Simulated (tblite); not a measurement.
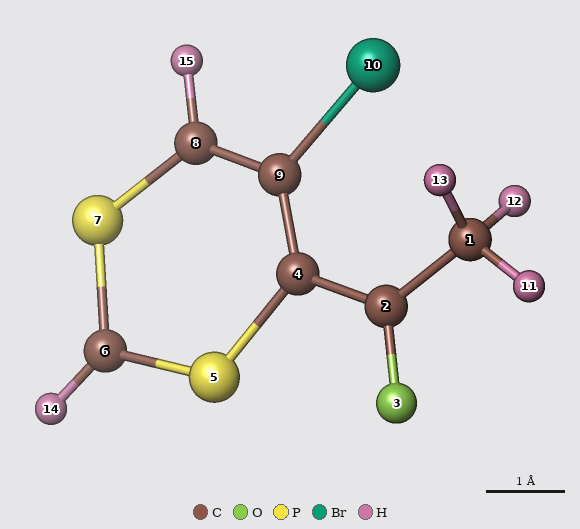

This is the input geometry for a relaxation of C₆H₅BrOP₂. A ball-and-stick model, seen at a tilt.

Method: GFN2-xTB geometry optimisation, gas phase (tblite).

```xyz
15

C     2.5341    0.1866   -0.1307
C     1.3911   -0.5178    0.4898
O     1.7464   -1.4364    1.3407
C    -0.0175   -0.2712    0.2428
P    -1.0770   -1.3207    1.1895
C    -2.7922   -1.1543    0.9972
P    -3.1720    0.0919   -0.1455
C    -1.8273    0.9101   -0.8587
C    -0.4939    0.6658   -0.6217
Br    0.7100    1.7891   -1.6201
H     3.5117   -0.2298    0.2383
H     2.5848    0.0746   -1.2170
H     2.5335    1.2749    0.1251
H    -3.5033   -1.7509    1.5288
H    -2.1329    1.6960   -1.5804
```

What does the optimiser find from here?

The atom that moves furthest after the best rigid fit is C6 (0.27 Å). By element the largest moves are C 0.27 Å, H 0.26 Å, Br 0.21 Å, P 0.18 Å, O 0.14 Å. Near-neighbour distances that change, for instance: P5–P7 2.858 → 3.158 Å, O3–P5 2.830 → 2.535 Å, C1–Br10 2.848 → 3.108 Å, C2–O3 1.302 → 1.218 Å. Among the angles between lasting bonds that change: P5–C6–P7 111.0° → 132.3°, C4–P5–C6 118.5° → 103.7°, C6–P7–C8 116.2° → 101.8°. The energy falls by 128.0 kJ/mol in 31 geometry steps. The run took 0.56 s on 1 thread of Arm Neoverse N1, on a shared host.

The structure at the end:

```xyz
15

C     2.5738    0.1527   -0.0915
C     1.4160   -0.5599    0.5312
O     1.6111   -1.4507    1.3391
C    -0.0097   -0.2591    0.2344
P    -0.9214   -1.3943    1.2513
C    -2.5707   -1.0329    0.8924
P    -3.3044    0.1160   -0.1673
C    -1.9192    0.8986   -0.8539
C    -0.5758    0.6729   -0.6232
Br    0.5329    1.8679   -1.6888
H     3.4877   -0.2784    0.3118
H     2.5699    0.0337   -1.1726
H     2.5478    1.2151    0.1406
H    -3.2765   -1.6500    1.4411
H    -2.1660    1.6764   -1.5665
```

The end point in the same view:

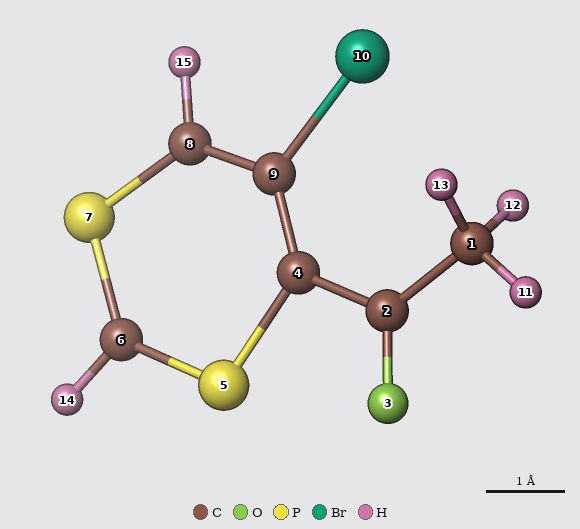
